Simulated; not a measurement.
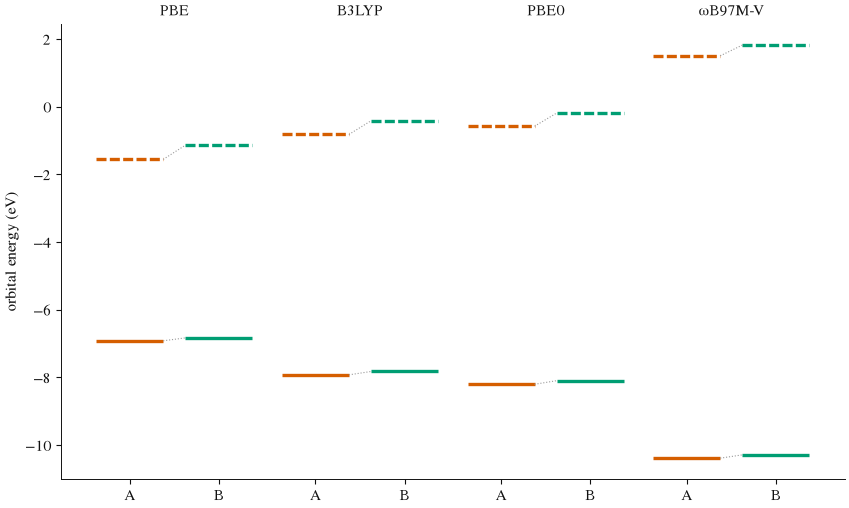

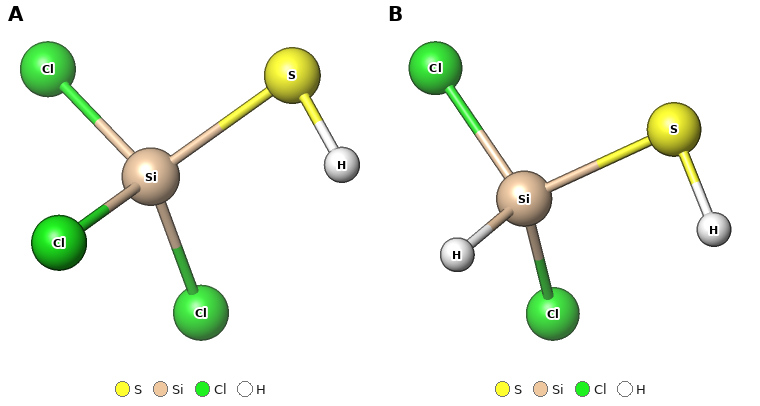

One change: A, SiHSCl₃ (SMILES S[Si](Cl)(Cl)Cl), becomes B, SiH₂SCl₂ (SMILES S[SiH](Cl)Cl). Cl on Si is replaced by H. HOMO (solid) and LUMO (dashed) computed in def2-TZVPP at PBE0-D4/def2-TZVP geometries, both minima by their frequencies, gas phase. Empty levels above zero depend strongly on the basis.

What does the change do to HOMO and LUMO?

PBE: the HOMO rises by 0.09 eV, the LUMO rises by 0.42 eV, and the separation goes from 5.36 to 5.70 eV. B3LYP: the HOMO rises by 0.10 eV, the LUMO rises by 0.41 eV, and the separation goes from 7.10 to 7.41 eV. PBE0: the HOMO rises by 0.11 eV, the LUMO rises by 0.39 eV, and the separation goes from 7.62 to 7.91 eV. ωB97M-V: the HOMO rises by 0.10 eV, the LUMO rises by 0.32 eV, and the separation goes from 11.89 to 12.11 eV.

Do the functionals agree on the effect?

They agree on the direction for both levels; the HOMO shift lies between 0.09 and 0.11 eV and the LUMO shift between 0.32 and 0.42 eV, while the separations themselves differ by up to 6.5 eV between functionals.
